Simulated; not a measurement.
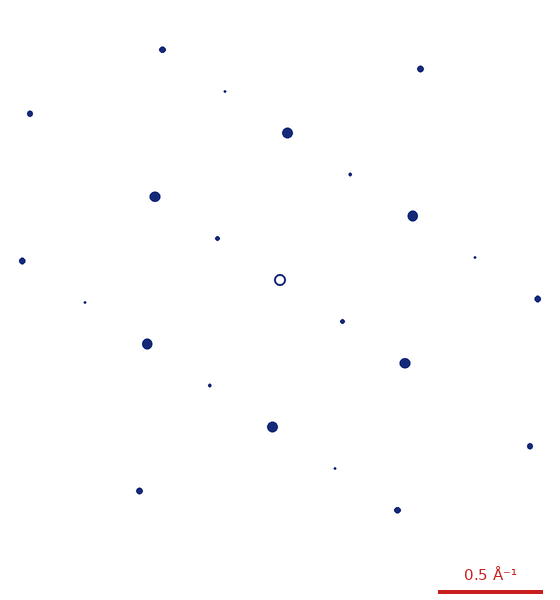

Computed electron diffraction pattern, 80 kV, single scattering only, B = 0.5 Å².

Phase: MgSi3, space group I4/mmm (No. 139), a = 3.91 Å, c = 8.13 Å. Structure: coordinates from a relaxation with the program, DFT PBEsol, scalar-relativistic, plane waves, PAW; the starting structure was generated, so it need not be a known form of this composition.

```cif
data_structure
_symmetry_space_group_name_H-M 'I4/mmm'
_symmetry_Int_Tables_number 139
_cell_length_a 3.9065
_cell_length_b 3.9065
_cell_length_c 8.1261
_cell_angle_alpha 90.000
_cell_angle_beta 90.000
_cell_angle_gamma 90.000
_cell_volume 124.01
loop_
_atom_site_label
_atom_site_type_symbol
_atom_site_symmetry_multiplicity
_atom_site_Wyckoff_symbol
_atom_site_fract_x
_atom_site_fract_y
_atom_site_fract_z
_atom_site_occupancy
Mg1 Mg 2 a 0.00000 0.00000 0.00000 1
Si1 Si 2 b 0.50000 0.50000 0.00000 1
Si2 Si 4 d 0.50000 0.00000 0.25000 1
```

Determine the zone axis from the geometry of the pattern.

Answer. The spots form a rectangular net whose two shortest vectors correspond to d = 2.76 Å and 1.64 Å, 90.0° apart. They index as 1 -1 0 and 1 1 -4 (weak), so the zone axis is [221] (or an equivalent direction of <221>).

Which reflections of this zone are missing, and why?

Answer. The lattice centring (I) removes all reflections that break h + k + l = 2n; reflections such as 3 -3 0 are allowed by the space group alone, but for these atoms absent or too weak to see.

Run time: the PBEsol cell relaxation behind this (4 atoms in its input) needed 1.7 min of wall time on one thread (processor not recorded). The program was a development build.
